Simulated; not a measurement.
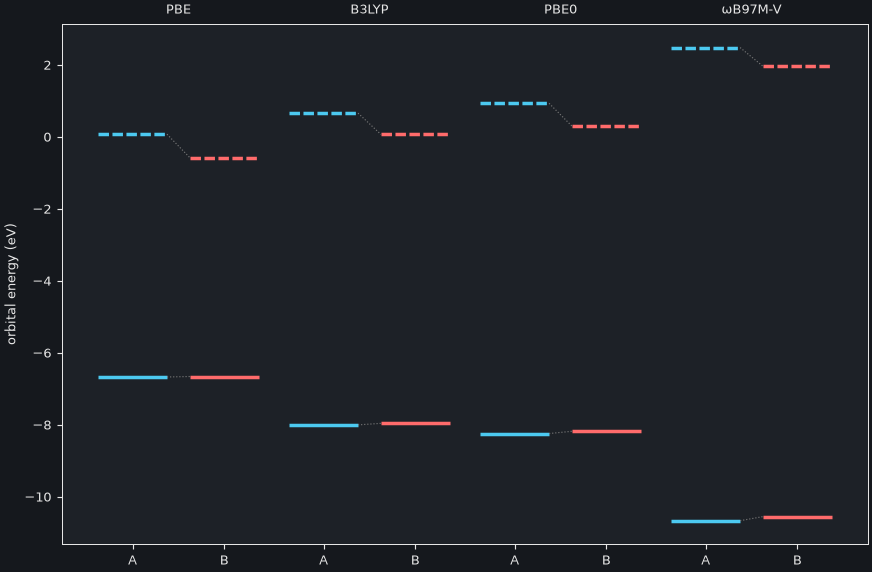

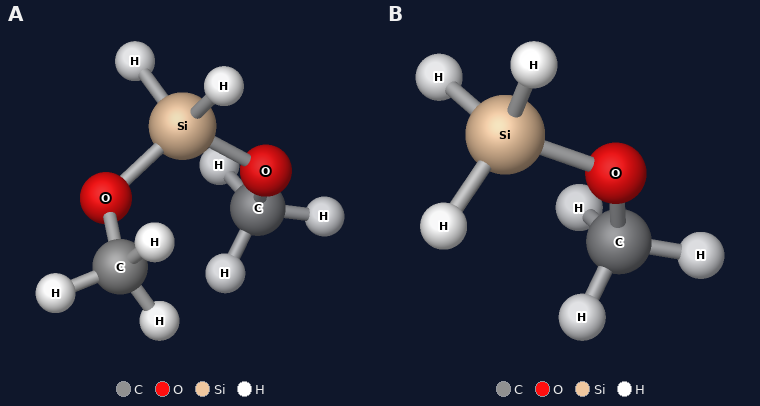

One change: A, C₂H₈O₂Si (SMILES CO[SiH2]OC), becomes B, CH₆OSi (SMILES CO[SiH3]). CH₃O (bound through O) on Si is replaced by H. HOMO (solid) and LUMO (dashed) computed in def2-TZVPP at PBE0-D4/def2-TZVP geometries, both minima by their frequencies, gas phase. Empty levels above zero depend strongly on the basis.

Question: What does the change do to HOMO and LUMO?

Answer: PBE: the HOMO hardly moves, the LUMO falls by 0.65 eV, and the separation goes from 6.75 to 6.08 eV. B3LYP: the HOMO rises by 0.04 eV, the LUMO falls by 0.59 eV, and the separation goes from 8.66 to 8.03 eV. PBE0: the HOMO rises by 0.06 eV, the LUMO falls by 0.63 eV, and the separation goes from 9.18 to 8.48 eV. ωB97M-V: the HOMO rises by 0.11 eV, the LUMO falls by 0.52 eV, and the separation goes from 13.15 to 12.51 eV.

Question: Do the functionals agree on the effect?

Answer: They agree on the direction for both levels; the HOMO shift lies between 0.01 and 0.11 eV and the LUMO shift between −0.65 and −0.52 eV, while the separations themselves differ by up to 6.4 eV between functionals.

Known limits of this run: one conformer of each flexible molecule.
